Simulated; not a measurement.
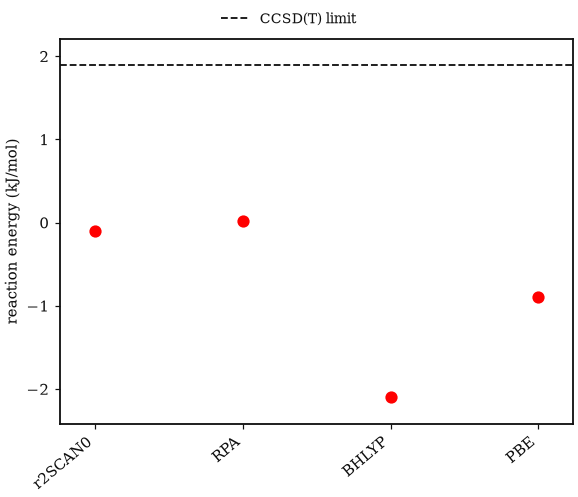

Electronic reaction energy of C₂H₅AlBrCl (C[CH2][Al]([Cl])[Br]) + HCl (Cl) → C₂H₅AlCl₂ (C[CH2][Al]([Cl])[Cl]) + HBr (Br) (SMILES in brackets) at several levels (functionals in def2-TZVPP unless a basis is named), isolated molecules at PBE0-D4 triple-zeta geometries, minima by their frequencies, no zero-point or thermal terms. The line is frozen-core CCSD(T) at the basis limit (MP2 extrapolated from triple and quadruple zeta, plus CCSD(T) less MP2 in a smaller set). RPA holds a correlation term that converges slowly with the basis, so part of the distance to the limit is basis error.

> What do zero-point energy and temperature add?

Zero-point change −1.0 kJ/mol; at 298.15 K and 1 bar the CCSD(T) limit plus thermal terms gives an enthalpy of reaction of 0.5 and a free energy of 0.2 kJ/mol (harmonic PBE0-D4 modes, ideal gas).

> Give the values.

| level | kJ/mol | less CCSD(T) limit |
| --- | --- | --- |
| r2SCAN0 | −0.1 | −2.0 |
| RPA | 0.0 | −1.9 |
| BHLYP | −2.1 | −4.0 |
| PBE | −0.9 | −2.8 |
| CCSD(T) limit | 1.9 | 0.0 |

Caveats: no scalar relativity up to krypton; outer-core shells are correlated without core-valence functions, which makes the correlated values less sure; one conformer of each flexible molecule.
